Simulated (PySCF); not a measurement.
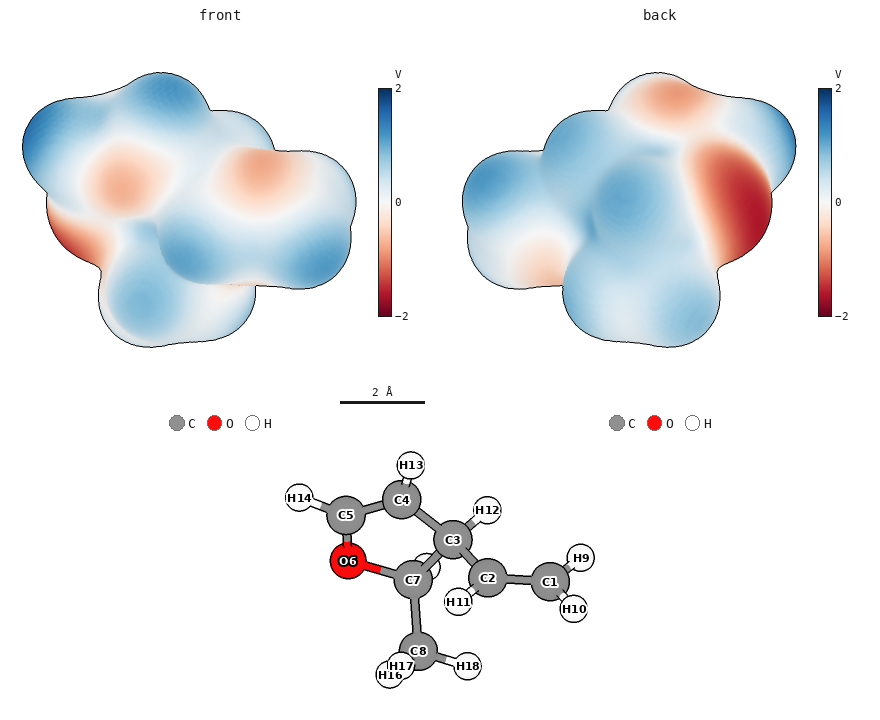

C₇H₁₀O. The molecular electrostatic potential painted on the density surface at 0.004 e/bohr³, seen from the front and from behind; red is negative and blue positive. The bare structure is drawn below in the same view.

Geometry: GFN2-xTB.

These are results of PBE0/pcSseg-1, SCF density, gas phase, non-relativistic in PySCF, not measurements.

```xyz
18

C     2.0952   -1.4647   -0.0654
C     1.1499   -0.6214    0.3036
C     0.5355    0.4002   -0.6071
C     0.4779    1.7554    0.0542
C    -0.7828    2.1561    0.1170
O    -1.6844    1.3065   -0.4338
C    -0.9717    0.1654   -0.9334
C    -1.5753   -1.1011   -0.3387
H     2.4781   -1.4836   -1.0731
H     2.5262   -2.1736    0.6208
H     0.7903   -0.6140    1.3235
H     1.1178    0.4339   -1.5338
H     1.3427    2.2619    0.4318
H    -1.2029    3.0557    0.5302
H    -1.1199    0.1505   -2.0211
H    -2.6176   -1.1769   -0.6383
H    -1.5313   -1.0694    0.7463
H    -1.0365   -1.9747   -0.6944
```

> Describe the electrostatic potential map.

The most negative region (about −1.6 V, or −37 kcal/mol for a unit charge) lies over O6, the most positive (about +1.4 V, or +32 kcal/mol for a unit charge) over H14. O6 is a likely acceptor of a hydrogen bond.

> What dipole moment does the calculation give?

Its dipole moment is 0.89 D.

Cost: the PBE0/pcSseg-1 NMR shielding run behind this (18 atoms in its input) took 34 s of wall time on one thread of Arm Neoverse V1, with a peak memory of 0.88 GiB. The host was shared with other jobs.
